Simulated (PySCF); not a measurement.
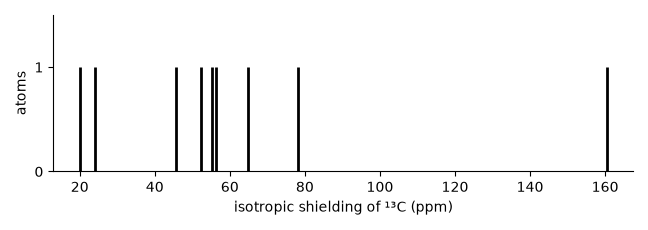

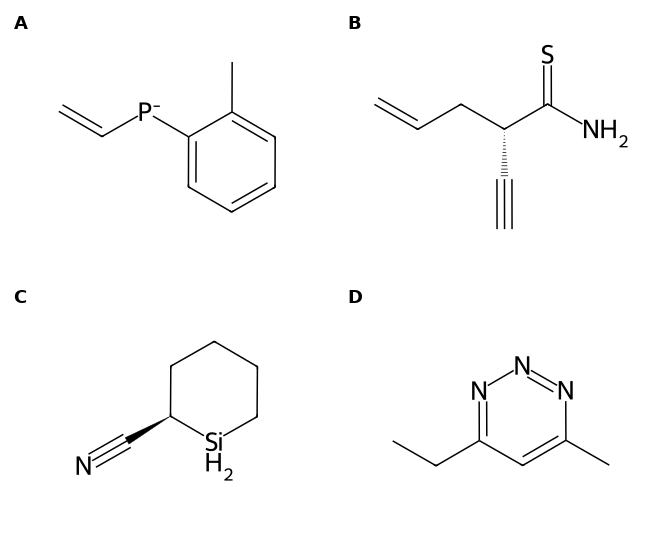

The sticks are computed shieldings of one of the molecules, for one fixed geometry (PBE0-D3(BJ)/def2-SVP) without averaging over rotations. Low shielding means a high chemical shift. Method: GIAO PBE0/pcSseg-1 NMR shielding, non-relativistic, IEF-PCM methanol (PySCF 2.14.0).

> Match the spectrum to a structure.

A, `C=C[P-]c1ccccc1C`. Its 9 C atoms give lines at 20.0, 24.1, 45.7, 52.3, 55.2, 56.3, 64.9, 78.2, 160.5 ppm.

Run times: 4 timed runs behind this (PBE0/pcSseg-1 NMR shielding) took 23 to 46 s of wall time each, on one thread of various AMD EPYC and Intel Xeon processors. Shared hosts.
